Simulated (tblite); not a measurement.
**Run report: C4H7AlOS, frequency calculation**

C4H7AlOS, SMILES CC1=CC=[O+][AlH2-][S]1, computed with GFN2-xTB harmonic vibrations, gas phase (tblite 0.8.0).

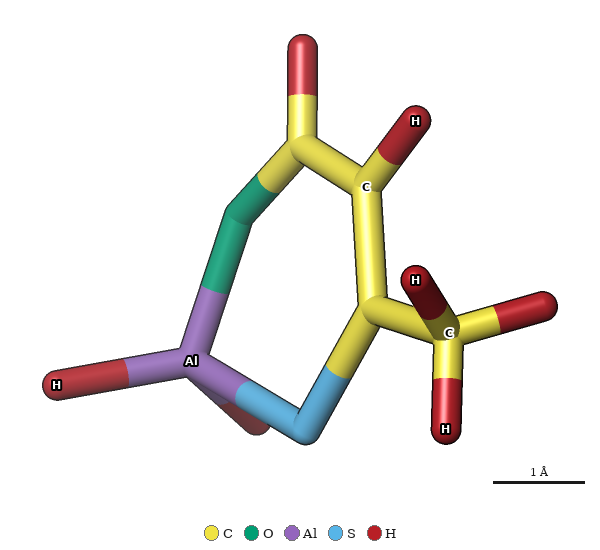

Fig. 1: The structure as given in the input (stick view, seen at a tilt). Sticks mark near contacts. Bond lengths as drawn: Al–H 1.54 Å, Al–O 1.72 Å, Al–S 2.42 Å, C–C 1.37 to 1.49 Å, C–H 1.08 to 1.09 Å, C–O 1.29 Å and C–S 1.68 Å.

**Input file**
```
{"job": {"kind": "ir", "xc": "GFN2-xTB", "basis": "xTB"}, "charge": 0, "multiplicity": 1}
C     -2.306932    -0.344920    -0.192043
C     -0.826692    -0.201783    -0.056031
C     -0.292879     1.086116    -0.258293
C      1.029944     1.419521    -0.175767
O      1.966308     0.578786     0.103296
Al     2.371732    -1.053334     0.481117
S      0.021713    -1.602075     0.327455
H     -2.627126    -0.017856    -1.180886
H     -2.808202     0.286962     0.540812
H     -2.606294    -1.377295    -0.039266
H     -0.993582     1.872584    -0.497318
H      1.337460     2.452788    -0.352930
H      3.019452    -1.819898    -0.689806
H      2.714420    -1.280069     1.967495
```

The first line tells a small driver script what to run in tblite; the rest is the geometry in Å.

Hardware: 1 CPU thread, shared host.

Launch command:
```bash
OMP_NUM_THREADS=1 python <driver script> task.json out
```

**The program's output**
```
mode    cm-1     km/mol
  1      61.1      1.02
  2      91.0      0.76
  3     133.3      0.02
  4     228.6      6.94
  5     261.6      0.88
  6     280.4      3.57
  7     341.3      1.42
  8     360.4      5.02
  9     386.9      1.20
 10     439.0     79.32
 11     515.5    236.03
 12     530.4      5.95
 13     555.9     15.08
 14     689.0     21.90
 15     772.7    275.99
 16     784.5    143.50
 17     794.6      6.90
 18     889.3      2.51
 19     983.0     30.71
 20     993.4     13.30
 21    1120.6     18.05
 22    1182.9     94.03
 23    1278.6     93.02
 24    1300.1    116.18
 25    1379.2     36.86
 26    1444.8     80.67
 27    1451.9      9.77
 28    1452.6     20.46
 29    1534.1    491.79
 30    1793.2    120.90
 31    1796.5    436.91
 32    2936.9     30.14
 33    3000.8      3.28
 34    3013.3      1.43
 35    3067.9      4.97
 36    3084.2     11.48
```

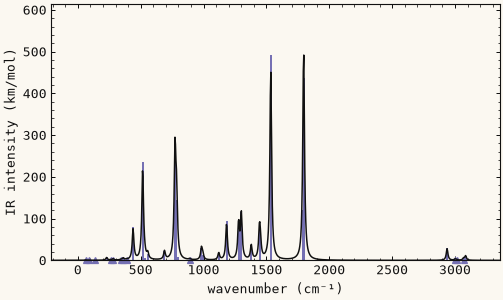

Fig. 2: Harmonic infrared spectrum, unscaled: sticks (degenerate modes added up, dark ones marked on the axis) with a Lorentzian envelope of 16 cm⁻¹ full width, scaled to the tallest stick. 36 modes from 61 to 3084 cm⁻¹, none imaginary. The strongest line is at 1534 cm⁻¹ (492 km/mol).

**Results in brief**

| quantity | value |
| --- | --- |
| outcome | converged |
| total energy | −560.0514 eV |
| zero-point energy | 58.5120 kcal/mol |
| wall time | 1.7 s |
| peak memory | 0.18 GiB |

Hardware: one thread of Intel Xeon at 2.5 GHz. The machine was shared with other jobs.
